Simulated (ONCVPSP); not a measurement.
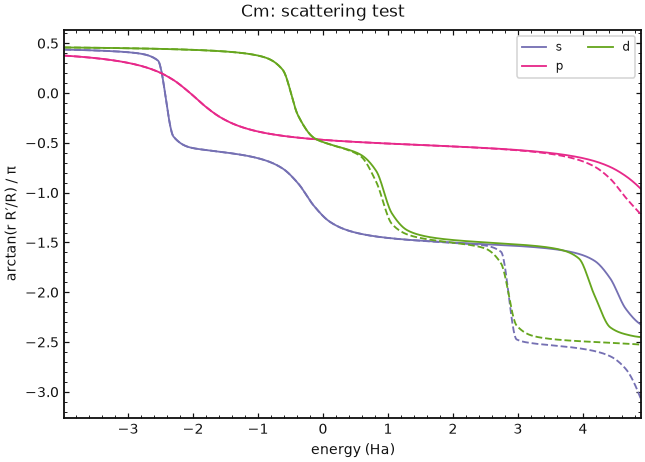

Fig. 1: Unwrapped phase arctan(r R′/R) in units of π against energy, all-electron (solid) and pseudo (dashed); the pseudo phase is matched to the all-electron one at the reference energy. Here R(r) is the radial function. A near-vertical step is a level narrower than the spacing of the points behind the curves. Not drawn: f: not judged.

- Range over which the phases agree within 0.05 rad: s: up to about 2.5 Ha; p: up to about 3.7 Ha; d: up to about 0.6 Ha.
- Ghost states: Going away from the reference energies, the phases part by more than π/2 in: s at about 2.9 Ha (above its reference energy, pseudo phase lower, at the flagged ghost); d at about 2.9 Ha (above its reference energy, pseudo phase lower). Such a step is either a state that only one of the two atoms has or an ordinary level shifted in energy. The separate test gives: no bound ghost flagged; GHOST(+) flagged for s at 82.3 eV.

## Cm: pseudopotential generation

System: curium (Cm, Z = 96), core [Xe] 4f14 5d10 5f7, reference valence 6s2 6p6 6d1 7s1 (an ion of charge +1), valence charge 11.
Method: ONCV potential, PBE, scalar-relativistic, made with ONCVPSP 4.0.1.

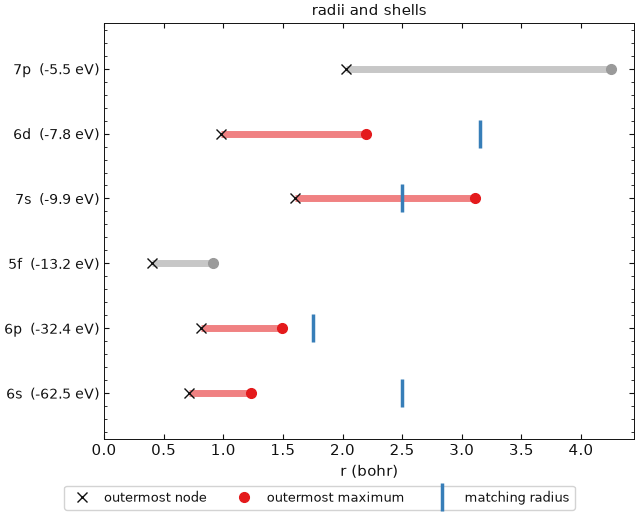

Fig. 2: Outer shells of the all-electron reference atom: each bar runs from the outermost node (or the nucleus) to the outermost maximum of u(r); the tick is the radius chosen for the pseudo-wave. Shells without a tick have no pseudo-wave of their own. Levels, nodes and maxima are from ld1.x, scalar-relativistic.

- Radii against the shells: 6s: 2.50 bohr, outside the maximum; 6p: 1.75 bohr, outside the maximum; 7s: 2.50 bohr, between node and maximum; 6d: 3.15 bohr, outside the maximum.

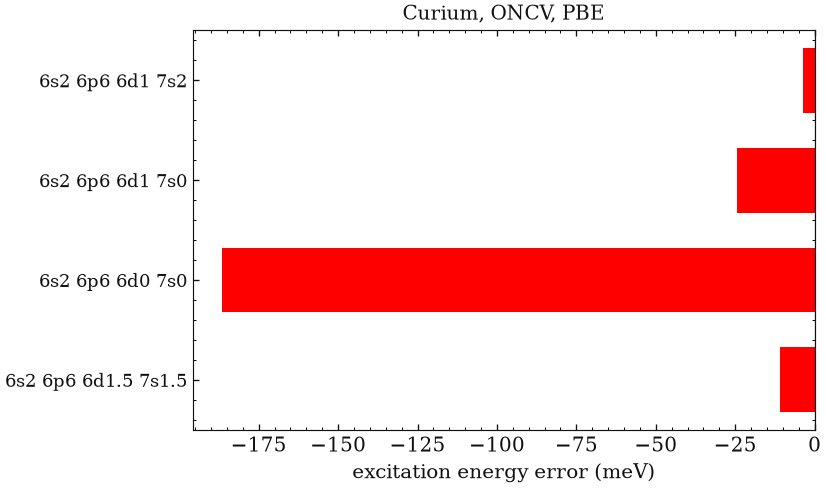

Fig. 3: Errors, all-electron minus pseudo, of the energies of valence configurations relative to the unpolarised reference 6s2 6p6 6d1 7s1.

- Worst configuration: 6s2 6p6 6d0 7s0 (charge +3): the error is -186 meV on an all-electron energy of +31.57 eV relative to the reference, or 0.59 %.
- Errors in meV: 6s2 6p6 6d1 7s2: -3.6; 6s2 6p6 6d1 7s0: -24; 6s2 6p6 6d0 7s0: -186; 6s2 6p6 6d1.5 7s1.5: -11.

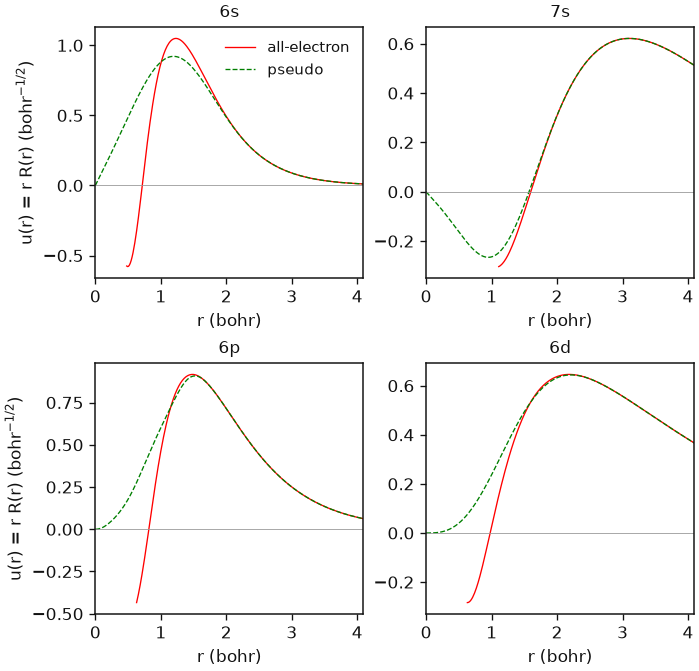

Fig. 4: Partial waves u(r) = r R(r), all-electron (solid) and pseudo (dashed). The innermost oscillations of some all-electron curves aren't drawn. Reference configuration 6s2 6p6 6d1 7s1.

- Matching radii: 6s at 2.50 bohr; 7s at 2.50 bohr; 6p at 1.75 bohr; 6d at 3.15 bohr. The curves merge smoothly, so the plot gives these only roughly.
- Nodes of the pseudo-waves: 6s has no node; 7s has a node at about 1.6 bohr; 6p has no node; 6d has no node. A node in 7s is expected, since a lower shell of the same l is also in the valence and the two must stay orthogonal.
- Cutoffs needed: 53 Ha (loose) and 67 Ha (tight), as the cutoffs at which the residual kinetic energy of the hardest occupied pseudo-wave falls to 1 and 0.1 mHa per electron.

Input and output of the run follow.

Input file:
```
# ATOM AND REFERENCE CONFIGURATION
# atsym  z   nc   nv     iexc    psfile
  Cm 96.00   14    4        4      upf
#
#   n    l    f
    1    0    2.00
    2    0    2.00
    2    1    6.00
    3    0    2.00
    3    1    6.00
    3    2   10.00
    4    0    2.00
    4    1    6.00
    4    2   10.00
    4    3   14.00
    5    0    2.00
    5    1    6.00
    5    2   10.00
    5    3    7.00
    6    0    2.00
    6    1    6.00
    6    2    1.00
    7    0    1.00
#
# PSEUDOPOTENTIAL AND OPTIMIZATION
# lmax
    2
#
#   l,   rc,      ep,       ncon, nbas, qcut
    0    2.50    0.00    4    8    6.10
    1    1.75    0.00    4    8    4.30
    2    3.15    0.00    5    9    4.40
#
# LOCAL POTENTIAL
# lloc, lpopt,  rc(5),   dvloc0
    4    3    1.55    0.00
#
# VANDERBILT-KLEINMAN-BYLANDER PROJECTORs
# l, nproj, debl
    0    2    3.00
    1    2    1.30
    2    1    4.00
#
# MODEL CORE CHARGE
# icmod, fcfact, rcfact
    1    0.15    0.00
#
# LOG DERIVATIVE ANALYSIS
# epsh1, epsh2, depsh
   -4.00    5.00    0.02
#
# OUTPUT GRID
# rlmax, drl
    6.00    0.01
#
# TEST CONFIGURATIONS
# ncnf
    4
# nvcnf
#   n    l    f
    4
    6    0    2.00
    6    1    6.00
    6    2    1.00
    7    0    2.00
#
    4
    6    0    2.00
    6    1    6.00
    6    2    1.00
    7    0    0.00
#
    4
    6    0    2.00
    6    1    6.00
    6    2    0.00
    7    0    0.00
#
    4
    6    0    2.00
    6    1    6.00
    6    2    1.50
    7    0    1.50
#
```

Run as:
```bash
oncvpsp.x < Cm.dat > Cm.out
```

Log (extracts):
```
ONCVPSP  (Optimized Norm-Conservinng Vanderbilt PSeudopotential)
scalar-relativistic version 4.0.1

#   n    l    f        energy (Ha)
    1    0    2.00    -4.7403817E+03
    2    0    2.00    -9.0133230E+02
    2    1    6.00    -7.3612279E+02
    3    0    2.00    -2.3095495E+02
    3    1    6.00    -1.8560323E+02
    3    2   10.00    -1.4906846E+02
    4    0    2.00    -6.0590988E+01
    4    1    6.00    -4.5817679E+01
    4    2   10.00    -3.1922299E+01
    4    3   14.00    -1.7519504E+01
    5    0    2.00    -1.3991984E+01
    5    1    6.00    -9.3310496E+00
    5    2   10.00    -4.6841393E+00
    5    3    7.00    -4.8560175E-01
    6    0    2.00    -2.2963686E+00
    6    1    6.00    -1.1898609E+00
    6    2    1.00    -2.8776700E-01
    7    0    1.00    -3.6333840E-01

Reference configufation results
  iterations    30
  all-electron total energy (Ha)   -3.12253936D+04

Begin loop to  construct optimized pseudo wave functions
and semi-local pseudopoentials for all angular momenta

Calculating optimized projector #   1

 for l=   0

    Fraction of norm inside rc  0.986891
    Optimizing pswf for qcut=   6.11 a_B^-1,  ecut=  18.65 Ha
    Residual kinetic energy error=  1.95D-08 Ha

    Energy error per electron        Cutoff
         Ha          eV             Ha
         0.01000     0.27211        7.08
         0.00100     0.02721       10.35
         0.00010     0.00272       12.72
         0.00001     0.00027       14.56

Calculating optimized projector #   2

 for l=   0

    Fraction of norm inside rc  0.165163
    Optimizing pswf for qcut=   6.11 a_B^-1,  ecut=  18.65 Ha
    Residual kinetic energy error=  7.20D-08 Ha

    Energy error per electron        Cutoff
         Ha          eV             Ha
         0.01000     0.27211        6.34
         0.00100     0.02721       10.39
         0.00010     0.00272       13.09
         0.00001     0.00027       15.29

   Wellstate for l =  1  n =  7
     eigenvalue =   0.1101
     asymptotic potential =   0.6101
     half-point radius =  3.7238

Calculating optimized projector #   1

 for l=   1

    Fraction of norm inside rc  0.600355
    Optimizing pswf for qcut=   4.31 a_B^-1,  ecut=   9.29 Ha
    Residual kinetic energy error=  9.47D-03 Ha

    Energy error per electron        Cutoff
         Ha          eV             Ha
         0.01000     0.27211        9.11
         0.00100     0.02721       53.26
         0.00010     0.00272       67.01
         0.00001     0.00027       87.98

Calculating optimized projector #   2

 for l=   1

    Fraction of norm inside rc  0.103154
    Optimizing pswf for qcut=   4.31 a_B^-1,  ecut=   9.29 Ha
    Residual kinetic energy error=  4.41D-03 Ha

    Energy error per electron        Cutoff
         Ha          eV             Ha
         0.01000     0.27211        5.48
         0.00100     0.02721       16.45
         0.00010     0.00272       51.83
         0.00001     0.00027       87.10

Calculating optimized projector #   1

 for l=   2

    Fraction of norm inside rc  0.676761
    Optimizing pswf for qcut=   4.40 a_B^-1,  ecut=   9.68 Ha
    Residual kinetic energy error=  3.42D-07 Ha

    Energy error per electron        Cutoff
         Ha          eV             Ha
         0.01000     0.27211        4.25
         0.00100     0.02721        5.89
         0.00010     0.00272        7.19
         0.00001     0.00027        8.39

Construct Vanderbilt / Kleinmman-Bylander projectors

B matrix Hermiticity error, ll=   0
   1   2    2.3735E-04

  Orthonormal projector coefficients  6.4937E+00  1.3168E+00

B matrix Hermiticity error, ll=   1
   1   2    1.6276E-04

  Orthonormal projector coefficients  7.7508E+00  2.7875E+00

Model core correction analysis
  based on d2Exc/dn_idn_j

d2excae - all-electron derivatives

   -2.233179D-02   -1.768050D-02   -5.329086D-03   -1.707169D-03
   -1.768293D-02   -1.991085D-02   -1.061084D-02   -3.562462D-03
   -5.367774D-03   -1.083120D-02   -1.348759D-02   -8.666778D-03
   -1.770606D-03   -3.965718D-03   -9.334291D-03   -8.540936D-03

d2excps - pseudofunction derivatives with no core correction

   -4.749984D-02   -2.750331D-02   -7.659573D-03   -4.172607D-03
   -2.750823D-02   -2.721830D-02   -1.323552D-02   -4.665108D-03
   -7.714218D-03   -1.354617D-02   -1.568970D-02   -9.915985D-03
   -4.263293D-03   -5.233184D-03   -1.085762D-02   -9.840633D-03

rms 2nd derivative error    7.626371E-03

Polynomial model core charge

d2excps - pseudofunction derivatives with core correction

   -4.367354D-02   -2.557438D-02   -7.025252D-03   -3.770106D-03
   -2.557802D-02   -2.501606D-02   -1.189582D-02   -4.207586D-03
   -7.064152D-03   -1.211610D-02   -1.397614D-02   -9.047548D-03
   -3.834326D-03   -4.610630D-03   -9.715249D-03   -9.025366D-03

rms 2nd derivative error    6.251731E-03

Pseudoatom total energy  -35.705813

Diagnostic tests using Vanderbilt-Kleinman-Bylander pseudopotentials
  1 or more projectors used as specified by nproj input data

   l    rcore       rmatch      e in        delta e   norm test  slope test

   0   2.5031254   2.5791257  -2.2963686   0.0000010   1.0001821   1.0001670
   0   2.5031254   2.5791257  -0.3633384   0.0000007   1.0000261   1.0000208

   1   1.7587404   1.8121396  -1.1898609  -0.0000077   1.0001141   1.0001341
   1   1.7587404   1.8121396   0.1101391  -0.0000002   1.0003242   1.0003242

   2   3.1608498   3.2568200  -0.2877670  -0.0000002   0.9999999   1.0000032

 Testing for bound ghosts
   n   l    E NL Schr. Eq   E Basis Diag.   E Cutoff

   1   0       -2.296368       -2.296367     42.44
   2   0       -0.363338       -0.358769     42.44

   2   1       -1.189869       -1.189634     97.70

   3   2       -0.287767       -0.287574     34.48

 Testing for highly-localized positive-energy ghosts
       l    <radius>/rc     E Basis Diag.   E Cutoff

       0        0.741962        3.023064     42.44  WARNING - GHOST(+)

Test configuration 0

   n   l     f        eae           eps        diff
   1   0  2.0000-4740.38169311
   2   0  2.0000 -901.33230017
   2   1  6.0000 -736.12279464
   3   0  2.0000 -230.95495246
   3   1  6.0000 -185.60323064
   3   2 10.0000 -149.06846491
   4   0  2.0000  -60.59098764
   4   1  6.0000  -45.81767896
   4   2 10.0000  -31.92229946
   4   3 14.0000  -17.51950372
   5   0  2.0000  -13.99198447
   5   1  6.0000   -9.33104959
   5   2 10.0000   -4.68413929
   5   3  7.0000   -0.48560175
   6   0  2.0000   -2.29636862   -2.29636763    9.95D-07
   6   1  6.0000   -1.18986085   -1.18986853   -7.68D-06
   6   2  1.0000   -0.28776700   -0.28776720   -2.05D-07
   7   0  1.0000   -0.36333840   -0.36333774    6.59D-07

    Total energies and differences
      AE_ref= -3.12253936D+04  AE_tst= -3.12253936D+04  dif=  0.00D+00
      PS_ref= -3.57058133D+01  PS_tst= -3.57058133D+01  dif=  0.00D+00
      PSP excitation error=  0.00D+00

Test configuration 1

   n   l     f        eae           eps        diff
   1   0  2.0000-4740.14456048
   2   0  2.0000 -901.09617575
   2   1  6.0000 -735.88666350
   3   0  2.0000 -230.71916130
   3   1  6.0000 -185.36743884
   3   2 10.0000 -148.83270103
   4   0  2.0000  -60.35510509
   4   1  6.0000  -45.58179679
   4   2 10.0000  -31.68643659
   4   3 14.0000  -17.28367390
   5   0  2.0000  -13.75614870
   5   1  6.0000   -9.09517914
   5   2 10.0000   -4.44826456
   5   3  7.0000   -0.24988151
   6   0  2.0000   -2.05989006   -2.05560086    4.29D-03
   6   1  6.0000   -0.95364642   -0.95102601    2.62D-03
   6   2  1.0000   -0.07374954   -0.07307113    6.78D-04
   7   0  2.0000   -0.16635620   -0.16595975    3.96D-04

    Total energies and differences
      AE_ref= -3.12253936D+04  AE_tst= -3.12256561D+04  dif= -2.62D-01
      PS_ref= -3.57058133D+01  PS_tst= -3.59681415D+01  dif= -2.62D-01
      PSP excitation error= -1.33D-04

Test configuration 2

   n   l     f        eae           eps        diff
   1   0  2.0000-4740.65808961
   2   0  2.0000 -901.60723908
   2   1  6.0000 -736.39774501
   3   0  2.0000 -231.22917734
   3   1  6.0000 -185.87745222
   3   2 10.0000 -149.34267322
   4   0  2.0000  -60.86531688
   4   1  6.0000  -46.09200579
   4   2 10.0000  -32.19659781
   4   3 14.0000  -17.79373307
   5   0  2.0000  -14.26617465
   5   1  6.0000   -9.60530148
   5   2 10.0000   -4.95844782
   5   3  7.0000   -0.75912381
   6   0  2.0000   -2.57127841   -2.57939889   -8.12D-03
   6   1  6.0000   -1.46269050   -1.46804436   -5.35D-03
   6   2  1.0000   -0.53375787   -0.53599179   -2.23D-03

    Total energies and differences
      AE_ref= -3.12253936D+04  AE_tst= -3.12249220D+04  dif=  4.72D-01
      PS_ref= -3.57058133D+01  PS_tst= -3.52333551D+01  dif=  4.72D-01
      PSP excitation error= -8.94D-04

Test configuration 3

   n   l     f        eae           eps        diff
   1   0  2.0000-4741.03143186
   2   0  2.0000 -901.98129362
   2   1  6.0000 -736.77184659
   3   0  2.0000 -231.60077760
   3   1  6.0000 -186.24901229
   3   2 10.0000 -149.71455155
   4   0  2.0000  -61.23661601
   4   1  6.0000  -46.46330931
   4   2 10.0000  -32.56791881
   4   3 14.0000  -18.16482413
   5   0  2.0000  -14.63696969
   5   1  6.0000   -9.97636919
   5   2 10.0000   -5.33037567
   5   3  7.0000   -1.12826097
   6   0  2.0000   -2.94370666   -2.96877128   -2.51D-02
   6   1  6.0000   -1.82475863   -1.84329154   -1.85D-02

    Total energies and differences
      AE_ref= -3.12253936D+04  AE_tst= -3.12242335D+04  dif=  1.16D+00
      PS_ref= -3.57058133D+01  PS_tst= -3.45388474D+01  dif=  1.17D+00
      PSP excitation error= -6.85D-03

Test configuration 4

   n   l     f        eae           eps        diff
   1   0  2.0000-4740.13125140
   2   0  2.0000 -901.08206885
   2   1  6.0000 -735.87254949
   3   0  2.0000 -230.70535303
   3   1  6.0000 -185.35363625
   3   2 10.0000 -148.81881775
   4   0  2.0000  -60.34132372
   4   1  6.0000  -45.56799805
   4   2 10.0000  -31.67261438
   4   3 14.0000  -17.26988701
   5   0  2.0000  -13.74222170
   5   1  6.0000   -9.08112771
   5   2 10.0000   -4.43386505
   5   3  7.0000   -0.23536673
   6   0  2.0000   -2.04454953   -2.03967622    4.87D-03
   6   1  6.0000   -0.93979415   -0.93638392    3.41D-03
   6   2  1.5000   -0.06636553   -0.06551257    8.53D-04
   7   0  1.5000   -0.16121537   -0.16087973    3.36D-04

    Total energies and differences
      AE_ref= -3.12253936D+04  AE_tst= -3.12256092D+04  dif= -2.16D-01
      PS_ref= -3.57058133D+01  PS_tst= -3.59210555D+01  dif= -2.15D-01
      PSP excitation error= -3.96D-04
```

Summary:

- outcome: generated, with a spurious state above the valence levels
- cutoffs needed: 53 Ha and 67 Ha (the cutoffs at which the residual kinetic energy of the hardest occupied pseudo-wave falls to 1 and 0.1 mHa per electron)
- ghost test: no bound ghost flagged; GHOST(+) flagged for s at 82.3 eV
- largest excitation error: -186 meV (all-electron minus pseudo) for 6s2 6p6 6d0 7s0, out of 4 test configurations
- rms error of d²Exc/dni dnj: 7.63 mHa without and 6.25 mHa with the model core
- clearest signs, in the scattering phases, of states that the all-electron atom lacks: s near 3.0 Ha
- range over which the phases arctan(r R′/R) at the test radius agree within 0.05 rad (a looser test near the poles than one of phase shifts): s: up to about 2.5 Ha; p: up to about 3.7 Ha; d: up to about 0.6 Ha; f: not judged, local potential alone
- hardware: 1 CPU thread, shared host
- wall time: 5.2 s

Notes:

The scattering phases show an s state near 3.0 Ha, 3.4 Ha above the channel's reference energy, that the all-electron atom lacks; it spoils states at that energy. The open f shell is frozen into the core, so the potential fits one valence alone and carries no f magnetism.
